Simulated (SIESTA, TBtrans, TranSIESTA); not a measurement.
# Green-function transport: Ti chain with one bond drawn out by 0.3 Å, first of a series, part 3 of 3

Aim: the trend of the conductance over a series that starts from Ti chain with one bond drawn out by 0.3 Å. The current runs along the third cell vector; the first and last atoms are layers of the leads.

SIESTA 5.4.2, TranSIESTA 5.4.2 and TBtrans 5.4.2; PBE, numerical atomic orbitals (SZP), PseudoDojo norm-conserving files converted to PSML; Green functions with half-infinite leads (the session's first sound run).

So far, transmission at the Fermi level: step 4 (T(E) at 0 V, case stretch 0.3 Å) 3.29; step 6 (another cell, case stretch 0.7 Å) 1.78; step 8 (another cell, case stretch 1.2 Å) 1.09; step 10 (another cell, case stretch 1.8 Å) 0.954.

### 11. The junction at zero bias, case stretch 2.5 Å

This step: PBE, numerical atomic orbitals (SZP), PseudoDojo norm-conserving files converted to PSML; open system by non-equilibrium Green functions (TranSIESTA 5.4.2).

Changed here: stretch 2.5 Å.

Contents of DEV.fdf:

```
SystemLabel DEV
NumberOfAtoms 12
NumberOfSpecies 1
%block ChemicalSpeciesLabel
  1 22 Ti
%endblock ChemicalSpeciesLabel
LatticeConstant 1.0 Ang
%block LatticeVectors
  9.000000 0.000000 0.000000
  0.000000 9.000000 0.000000
  0.000000 0.000000 30.100000
%endblock LatticeVectors
AtomicCoordinatesFormat Ang
%block AtomicCoordinatesAndAtomicSpecies
  4.500000 4.500000 1.150000 1
  4.500000 4.500000 3.450000 1
  4.500000 4.500000 5.750000 1
  4.500000 4.500000 8.050000 1
  4.500000 4.500000 10.350000 1
  4.500000 4.500000 12.650000 1
  4.500000 4.500000 17.450000 1
  4.500000 4.500000 19.750000 1
  4.500000 4.500000 22.050000 1
  4.500000 4.500000 24.350000 1
  4.500000 4.500000 26.650000 1
  4.500000 4.500000 28.950000 1
%endblock AtomicCoordinatesAndAtomicSpecies
XC.Functional GGA
XC.Authors PBE
PAO.BasisSize SZP
PAO.EnergyShift 0.01 Ry
PAO.SplitNorm 0.15
Mesh.Cutoff 300 Ry
ElectronicTemperature 300 K
Spin non-polarized
MaxSCFIterations 200
SCF.MustConverge true
SCF.DM.Tolerance 0.002
SCF.H.Tolerance 0.03 eV
TS.SCF.DM.Tolerance 0.0001
TS.SCF.H.Tolerance 2.205e-04 Ry
SCF.Mixer.Method Pulay
SCF.Mixer.Weight 0.1
SCF.Mixer.History 10
WriteMullikenPop 1
%block kgrid.MonkhorstPack
  1 0 0 0.0
  0 1 0 0.0
  0 0 5 0.0
%endblock kgrid.MonkhorstPack
%block TS.Elecs
  Left
  Right
%endblock TS.Elecs
%block TS.Elec.Left
  HS ELEC.TSHS
  DM-init bulk
  chemical-potential Left
  semi-inf-direction -A3
  electrode-position 1
  bulk true
  Eta 0.0001 eV
  Out-of-core true
  tbt.Out-of-core false
%endblock TS.Elec.Left
%block TS.Elec.Right
  HS ELEC.TSHS
  DM-init bulk
  chemical-potential Right
  semi-inf-direction +A3
  electrode-position end -1
  bulk true
  Eta 0.0001 eV
  Out-of-core true
  tbt.Out-of-core false
%endblock TS.Elec.Right
%block TS.ChemPots
  Left
  Right
%endblock TS.ChemPots
%block TS.ChemPot.Left
  mu V/2
  contour.eq
    begin
      C-Left
      T-Left
    end
%endblock TS.ChemPot.Left
%block TS.Contour.C-Left
  part circle
  from -80.0 eV + V/2 to -10 kT + V/2
  points 40
  method g-legendre
%endblock TS.Contour.C-Left
%block TS.Contour.T-Left
  part tail
  from prev to inf
  points 10
  method g-fermi
%endblock TS.Contour.T-Left
%block TS.ChemPot.Right
  mu -V/2
  contour.eq
    begin
      C-Right
      T-Right
    end
%endblock TS.ChemPot.Right
%block TS.Contour.C-Right
  part circle
  from -80.0 eV - V/2 to -10 kT - V/2
  points 40
  method g-legendre
%endblock TS.Contour.C-Right
%block TS.Contour.T-Right
  part tail
  from prev to inf
  points 10
  method g-fermi
%endblock TS.Contour.T-Right
TS.Elecs.Neglect.Principal true
TS.Contours.Eq.Pole 2.5 eV
%block TS.Contours.nEq
  neq
%endblock TS.Contours.nEq
%block TS.Contour.nEq.neq
  part line
  from -|V|/2 - 5 kT to |V|/2 + 5 kT
  delta 0.02 eV
  method mid-rule
%endblock TS.Contour.nEq.neq
SaveElectrostaticPotential true
DM.UseSaveDM true
SolutionMethod transiesta
TS.Voltage 0 eV
TS.SCF.dQ.Converge false
TS.Contours.nEq.Eta 0.005 eV
```

Run with:

```console
OMP_NUM_THREADS=1 mpirun -n 2 siesta DEV.fdf > s4.scf0.out
```

The program printed:

```text
[...]
initatomlists: Number of atoms, orbitals, and projectors:     12   156   216
siesta: k-grid: Number of k-points = 3
ts: Voltage                                         =    0.0000 Volts
Attempting to read DM, EDM from TSDE file... Failed...
Attempting to read DM from file... Failed...
InitMesh: MESH = 96 x 96 x 320 = 2949120
[...]
iscf     Eharris(eV)        E_KS(eV)     FreeEng(eV)     dDmax    Ef(eV) dHmax(eV)
[...]
ts-scf:   13   -24677.349295   -24677.371059   -24677.371059  0.000578 -2.420930  0.030235
[...]
ts-q:    47.240    47.146     0.811    47.146     0.811  0.807E-02
ts-scf:   16   -24677.377378   -24677.377034   -24677.377034  0.000040 -2.420930  0.000546
[...]
SCF Convergence by DM+H criterion
max |DM_out - DM_in|         :     0.0000400408
max |H_out - H_in|      (eV) :     0.0005463265
     Q(TS) - Q(dev)          :     0.0080661622
SCF cycle converged after 16 iterations
Total charge                  [Q]  :    144.00807
Excess charge                [dQ]  :  8.06616E-03
siesta:         Total =  -19317.423671
siesta:         Fermi =      -2.420930
dhscf: Vacuum level (max, mean) =   -0.179399   -0.241549 eV
Job completed
```

Run time: 63 s. Hardware: 2 MPI ranks of Arm Neoverse V1, shared host; peak memory 0.75 GiB.

The open region is not held to a fixed charge; it ends 0.0081 electron over neutrality, which is small. The largest force on an atom between the electrode layers and over 3 Å from them is 1.8 eV/Å, so this geometry lies well off its minimum at this level.

### 12. Transmission at zero bias, case stretch 2.5 Å

This step: PBE, numerical atomic orbitals (SZP), PseudoDojo norm-conserving files converted to PSML; open system by non-equilibrium Green functions (TBtrans 5.4.2).

Contents of TBT.fdf:

```
TS.Voltage 0 eV
%block TBT.k
  1 0 0 0.0
  0 1 0 0.0
  0 0 1 0.0
%endblock TBT.k
%block TBT.Contour.line
  from -2.0125 eV to 2.0125 eV
  delta 0.025 eV
  method mid-rule
%endblock TBT.Contour.line
TBT.T.Bulk true
TBT.DOS.Gf true
TBT.T.Eig 3
TBT.Elecs.Eta 0.0001 eV
TBT.DOS.A true
TBT.Current.Orb true
%include DEV.fdf
```

Run with:

```console
OMP_NUM_THREADS=1 mpirun -n 2 tbtrans TBT.fdf > s4.tbt0.out
```

The program printed:

```text
[set-up: chosen lines alone; mixer, timer, moment and ruler lines and repeats of a warning are left out throughout]
                           *  WELCOME TO TBtrans  *
reinit: Reading from file TBT.fdf
reinit: System Label: DEV
tbt: Number of transport k-points = 1
tbt: Electronic temperature (reference)             =  300.0000 K
tbt: No applied bias
tbt:           >> Electrodes <<
tbt: >> Left
tbt:   Chemical shift                               =    0.000000 eV
tbt:   Electronic temperature                       =  300.000000 K
[...]
tbt:   Chemical shift                               =    0.000000 eV
tbt:   Electronic temperature                       =  300.000000 K
tbt:   Electrode self-energy imaginary Eta          =  0.1000E-03 eV
ts:              >> TBtrans contour <<
 Left principal cell is perfect!
 Right principal cell is perfect!
Region (4): [A]-device
  [ 5 -- 8 ]
  [ 1 -- 4 ]
  [ 5 -- 7 ]
  [ 9 -- 12 ]
  [ 6 -- 8 ]
Region (3): [TRI] device region
tbt: [memory] sum of electrode and sparse: 520.625 kB
tbt: Estimated file size of DEV.TBT.nc: 1.239 MB
[...]
Currents (ensure entire Fermi function window):
Left -> Right, V [V] / I [A]:  0.00000     V /  0.00000     A
Left -> Right, V [V] / P [W]:  0.00000     V /  0.00000     W
```

The job ended after 2 s (2 MPI ranks; peak memory 0.2 GiB).

One spin. Table of transmission by energy, zero at the Fermi level:

```tsv
energy (eV)	transmission
-2.000	0.125
-1.500	0.273
-1.000	0.389
-0.500	0.486
0.000	0.660
0.500	0.818
1.000	0.905
1.500	0.948
2.000	0.964
```

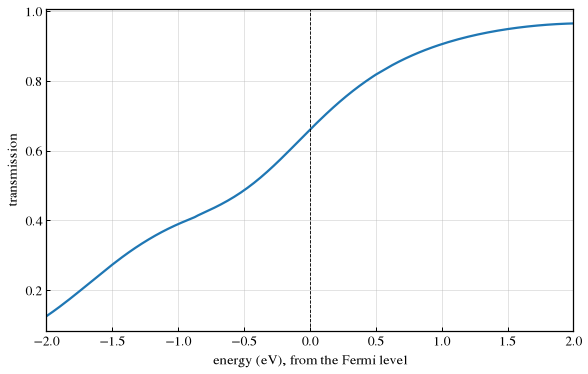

Transmission, plotted against energy.

The conductance is 0.660 G0, 0.18 times that of the case stretch 0.3 Å.

### 13. The junction at zero bias, case stretch 3.2 Å

This step: PBE, numerical atomic orbitals (SZP), PseudoDojo norm-conserving files converted to PSML; open system by non-equilibrium Green functions (TranSIESTA 5.4.2).

Changed here: stretch 3.2 Å.

Changes to DEV.fdf since step 11:

```diff
@@ -10,3 +10,3 @@
   0.000000 9.000000 0.000000
-  0.000000 0.000000 30.100000
+  0.000000 0.000000 30.800000
 %endblock LatticeVectors
@@ -20,8 +20,8 @@
   4.500000 4.500000 12.650000 1
-  4.500000 4.500000 17.450000 1
-  4.500000 4.500000 19.750000 1
-  4.500000 4.500000 22.050000 1
-  4.500000 4.500000 24.350000 1
-  4.500000 4.500000 26.650000 1
-  4.500000 4.500000 28.950000 1
+  4.500000 4.500000 18.150000 1
+  4.500000 4.500000 20.450000 1
+  4.500000 4.500000 22.750000 1
+  4.500000 4.500000 25.050000 1
+  4.500000 4.500000 27.350000 1
+  4.500000 4.500000 29.650000 1
 %endblock AtomicCoordinatesAndAtomicSpecies
```

Run with:

```console
OMP_NUM_THREADS=1 mpirun -n 2 siesta DEV.fdf > s5.scf0.out
```

The program printed:

```text
[...]
initatomlists: Number of atoms, orbitals, and projectors:     12   156   216
siesta: k-grid: Number of k-points = 3
ts: Voltage                                         =    0.0000 Volts
Attempting to read DM, EDM from TSDE file... Failed...
Attempting to read DM from file... Failed...
InitMesh: MESH = 96 x 96 x 324 = 2985984
[...]
iscf     Eharris(eV)        E_KS(eV)     FreeEng(eV)     dDmax    Ef(eV) dHmax(eV)
[...]
ts-scf:   12   -24676.877189   -24676.842998   -24676.842998  0.003923 -2.412808  0.017903
[...]
ts-q:    47.221    47.146     0.824    47.146     0.824  0.139E-01
ts-scf:   15   -24676.840339   -24676.840854   -24676.840854  0.000059 -2.412808  0.000322
[...]
SCF Convergence by DM+H criterion
max |DM_out - DM_in|         :     0.0000592206
max |H_out - H_in|      (eV) :     0.0003219324
     Q(TS) - Q(dev)          :     0.0138635598
SCF cycle converged after 15 iterations
Total charge                  [Q]  :    144.01386
Excess charge                [dQ]  :  1.38636E-02
siesta:         Total =  -19316.887490
siesta:         Fermi =      -2.412808
dhscf: Vacuum level (max, mean) =   -0.206020   -0.262101 eV
Job completed
```

Run time: 61 s. Hardware: 2 MPI ranks; peak memory 0.75 GiB.

The open region is not held to a fixed charge; it ends 0.014 electron over neutrality, which is small. The largest force on an atom between the electrode layers and over 3 Å from them is 2.0 eV/Å, so this geometry lies well off its minimum at this level.

### 14. T(E) at 0 V, case stretch 3.2 Å

This step: PBE, numerical atomic orbitals (SZP), PseudoDojo norm-conserving files converted to PSML; open system by non-equilibrium Green functions (TBtrans 5.4.2).

TBT.fdf is that of step 12.

Run with:

```console
OMP_NUM_THREADS=1 mpirun -n 2 tbtrans TBT.fdf > s5.tbt0.out
```

The program printed:

```text
[set-up: chosen lines alone; mixer, timer, moment and ruler lines and repeats of a warning are left out throughout]
                           *  WELCOME TO TBtrans  *
reinit: Reading from file TBT.fdf
reinit: System Label: DEV
tbt: Number of transport k-points = 1
tbt: Electronic temperature (reference)             =  300.0000 K
tbt: No applied bias
tbt:           >> Electrodes <<
tbt: >> Left
tbt:   Chemical shift                               =    0.000000 eV
tbt:   Electronic temperature                       =  300.000000 K
[...]
tbt:   Chemical shift                               =    0.000000 eV
tbt:   Electronic temperature                       =  300.000000 K
tbt:   Electrode self-energy imaginary Eta          =  0.1000E-03 eV
ts:              >> TBtrans contour <<
 Left principal cell is perfect!
 Right principal cell is perfect!
Region (4): [A]-device
  [ 5 -- 8 ]
  [ 1 -- 4 ]
  [ 5 -- 6 ]
  [ 9 -- 12 ]
  [ 7 -- 8 ]
Region (3): [TRI] device region
tbt: [memory] sum of electrode and sparse: 510.812 kB
tbt: Estimated file size of DEV.TBT.nc: 1.150 MB
[...]
Currents (ensure entire Fermi function window):
Left -> Right, V [V] / I [A]:  0.00000     V /  0.00000     A
Left -> Right, V [V] / P [W]:  0.00000     V /  0.00000     W
```

It took 2 s on 2 MPI ranks; peak memory 0.2 GiB.

One spin. Table of transmission by energy, zero at the Fermi level:

```tsv
energy (eV)	transmission
-2.0000	0.0289
-1.7500	0.0479
-1.5000	0.0707
-1.2500	0.0938
-1.0000	0.114
-0.7500	0.133
-0.5000	0.157
-0.2500	0.195
0.0000	0.248
0.2500	0.308
0.5000	0.368
0.7500	0.423
1.0000	0.472
1.2500	0.512
1.5000	0.543
1.7500	0.563
2.0000	0.572
```

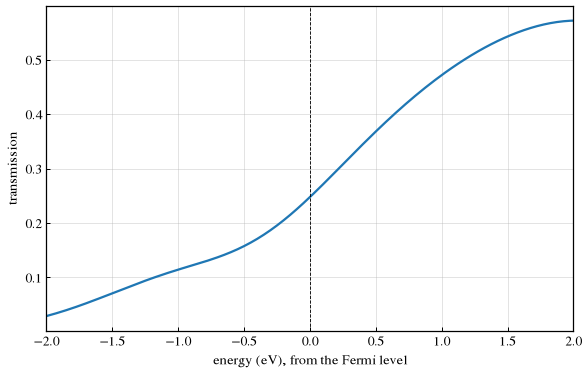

Transmission, plotted against energy.

The conductance is 0.248 G0, 0.068 times that of the case stretch 0.3 Å. The thermopower is negative, since T(E) rises through the Fermi level.

### 15. Comparing the runs

Results by setting:

```tsv
case	conductance (G₀)	thermopower (μV/K)
stretch 0.3 Å	3.631	-20.95
stretch 0.7 Å	2.136	-36.78
stretch 1.2 Å	1.311	-32.28
stretch 1.8 Å	0.9679	-3.649
stretch 2.5 Å	0.6596	-4.175
stretch 3.2 Å	0.2477	-6.783
```

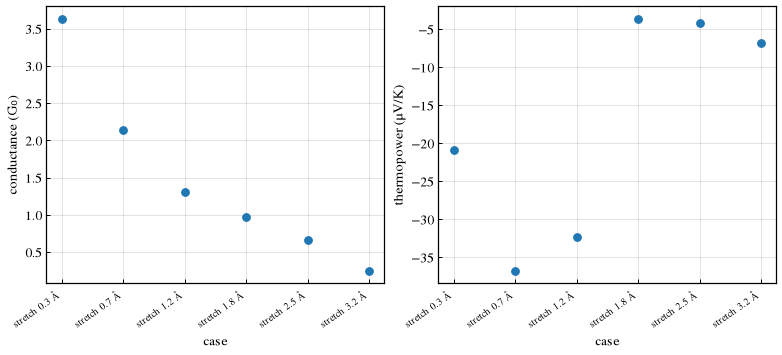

The series as plots.

The runs together. Transmission against energy, zero at the Fermi level:

```tsv
energy (eV)	stretch 0.3 Å	stretch 0.7 Å	stretch 1.2 Å	stretch 1.8 Å	stretch 2.5 Å	stretch 3.2 Å
-2.000	0.988	0.989	0.938	0.447	0.125	0.0289
-1.500	0.990	0.984	0.990	0.702	0.273	0.0707
-1.000	1.57	0.991	1.01	0.809	0.389	0.114
-0.500	3.10	1.52	1.03	0.861	0.486	0.157
0.000	3.29	1.78	1.09	0.954	0.660	0.248
0.075	5.27	3.77	2.24	1.00	0.688	0.265
0.100	5.28	3.75	1.61	0.980	0.697	0.271
0.500	3.94	1.46	1.02	0.997	0.818	0.368
1.000	2.10	1.17	0.964	0.998	0.905	0.472
1.500	1.67	1.08	0.924	0.984	0.948	0.543
2.000	1.62	1.02	0.892	0.970	0.964	0.572
```

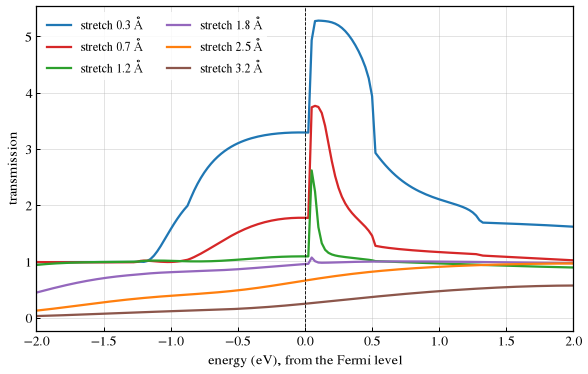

Transmission, plotted against energy.

### 16. The series

This step: conductance over a series of junctions (SIESTA post-processed).

The members are gathered to read the trend.

Conductance against stretch:

```tsv
stretch (Å)	conductance (G0 = 2e²/h, a cell)
0.30	3.63
0.70	2.14
1.20	1.31
1.80	0.968
2.50	0.660
3.20	0.248
```

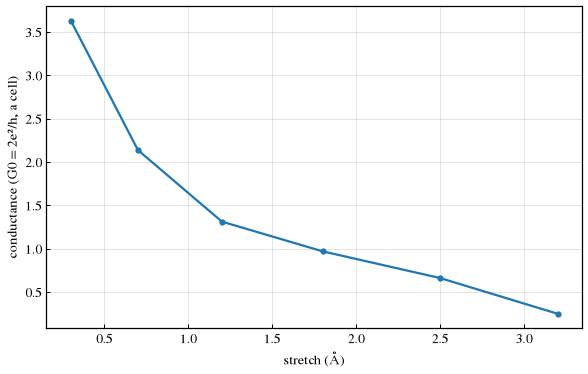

Conductance against stretch.

Table of thermopower by stretch:

```tsv
stretch (Å)	thermopower (μV/K)
0.30	-21.0
0.70	-36.8
1.20	-32.3
1.80	-3.65
2.50	-4.17
3.20	-6.78
```

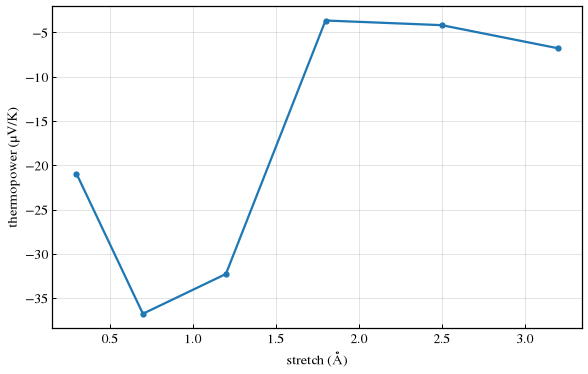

Thermopower against stretch.

### 17. Results

| Quantity | Value |
| --- | --- |
| conductance, stretch 0.3 Å | 3.63 G₀ |
| conductance, stretch 3.2 Å | 0.248 G₀ |

In words: The conductance goes from 3.63 to 0.248 G0 as the stretch goes from 0.3 to 3.2 Å, falling at every step. In the case stretch 0.3 Å the junction passes 83 % of what the lead's channels allow (their thermal mean is 4.38). A band edge or a sharp feature lies within a few thermal energies of the Fermi level, so the conductance differs from T(E_F), and it and the thermopower move with small shifts of the levels. The geometry stands as built, unrelaxed; at zero bias the first case bears forces up to 0.79 eV/Å on atoms away from the electrode layers. No spin polarisation was allowed, although thin structures of Ti can carry moments. The leads are evenly spaced chains of single atoms, an idealisation: real ones can dimerise or buckle, and some carry moments. Of the session's 19 records, 5 are not shown: repeated electrode runs and relaxations, cycles of the same form as earlier ones, some side tests of settings, or summaries that rest on unsound runs.

[Logs are printed without paths, hosts, clocks, repeated set-up lines and the standing remarks that a program may print on its own settings, such as how far it seeks lower states.]

[Hosts, paths, dates, database ids (printed as entryN), source tags and the programs' standing remarks are cut or masked in the printed files.]

[The hand estimate by Mott's formula is printed only where it lies within 25 % of the full integral.]
